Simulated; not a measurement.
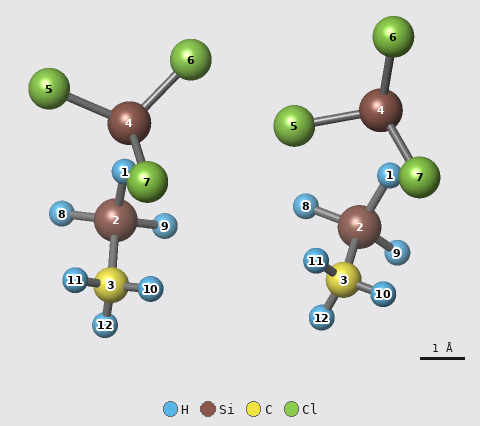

Two geometries of CH$_{6}$Cl$_{3}$Si$_{2}$ (multiplicity 2) (started from a transition state, displaced along its imaginary mode), drawn at one scale. One is the start of a relaxation, the other its converged end. The picture is a ball-and-stick view, seen from a free direction.

Computed with UKS PBE0-D4/def2-TZVP. Settings: force threshold 0.005 eV/Å; at most 200 steps.

Which of the two is the end point?

The right one is the relaxed one. After 34 accepted moves (38 points after the start) the energy has fallen by 0.279 eV. The largest force component goes from 1.6 to 0.0047 eV/Å. The line search rejected the trial steps at points 4, 10, 12, 27 of the run, counted from 0. The largest move after the best rigid fit is that of Cl6, 1.53 Å. By element the largest moves are Cl 1.53 Å, H 0.79 Å, Si 0.41 Å, C 0.23 Å. Among the contacts that change: H1–Si4 2.022 → 2.719 Å, H1–Si2 1.467 → 1.496 Å, Si2–H8 1.499 → 1.487 Å, Si4–Cl5 2.058 → 2.048 Å. Among the angles between lasting bonds that change: H1–Si2–C3 104.9° → 110.7°, H1–Si2–H8 112.0° → 107.5°, H1–Si2–H9 111.4° → 107.4°. The run took about 80 s of wall time on a shared GPU.

Hardware used: one NVIDIA H100 GPU, with 4 threads of AMD EPYC 7R13. The host and GPU were shared with other jobs. The program was a development build.
